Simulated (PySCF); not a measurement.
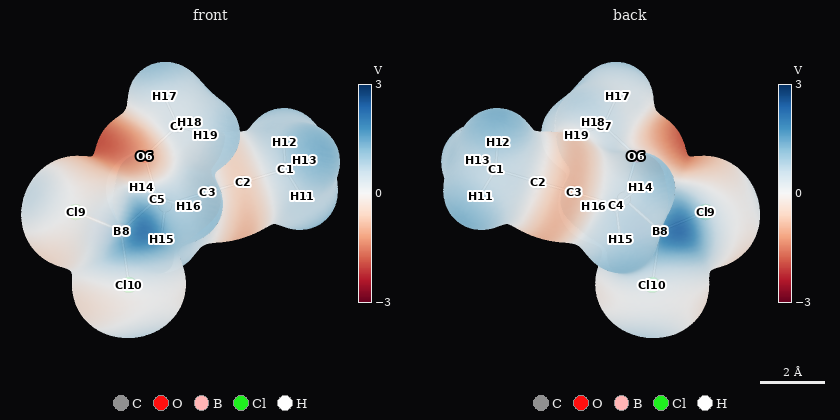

Figure. C$_{6}$H$_{9}$BCl$_{2}$O. The electrostatic potential painted on the density surface at 0.004 e/bohr³, seen from the front and from behind; red is negative and blue positive.

Geometry: GFN2-xTB.

Method: PBE0/pcSseg-1, SCF density, gas phase, non-relativistic (PySCF 2.14.0).

```xyz
19

C     3.2821    1.0648   -0.3767
C     2.0987    0.2325   -0.3734
C     1.1192   -0.4587   -0.3930
C    -0.0670   -1.2908   -0.3755
C    -1.2957   -0.5766    0.2667
O    -1.9753    0.2586   -0.6574
C    -1.2994    1.4455   -0.9974
B    -2.3460   -1.6389    0.8690
Cl   -3.9495   -1.7026    0.3111
Cl   -1.8312   -2.7247    2.0975
H     4.1040    0.5485    0.1185
H     3.5749    1.2938   -1.4011
H     3.0825    1.9975    0.1504
H    -0.3385   -1.5761   -1.3953
H     0.1552   -2.1976    0.1926
H    -0.9044    0.0476    1.0924
H    -1.9890    2.0132   -1.6193
H    -0.3788    1.2466   -1.5540
H    -1.0515    2.0266   -0.1008
```

### Where is the surface potential most negative and most positive?

The most negative region (about −1.8 V) lies over O6, the most positive (about +2.1 V) over B8. Cl9 shows a σ-hole: about +0.6 V at the tip opposite its bond, against about −0.5 V on its flanks. Cl10 shows a σ-hole: about +0.7 V at the tip opposite its bond, against about 0.0 V on its flanks. O6 is a likely acceptor of a hydrogen bond.

### What dipole moment does the calculation give?

Its dipole moment is 2.47 D.

Cost: the PBE0/pcSseg-1 NMR shielding run behind this (19 atoms in its input) took 95 s on one thread of Arm Neoverse N1, with a peak memory of 1.1 GiB. The host was shared, so the time is rough.
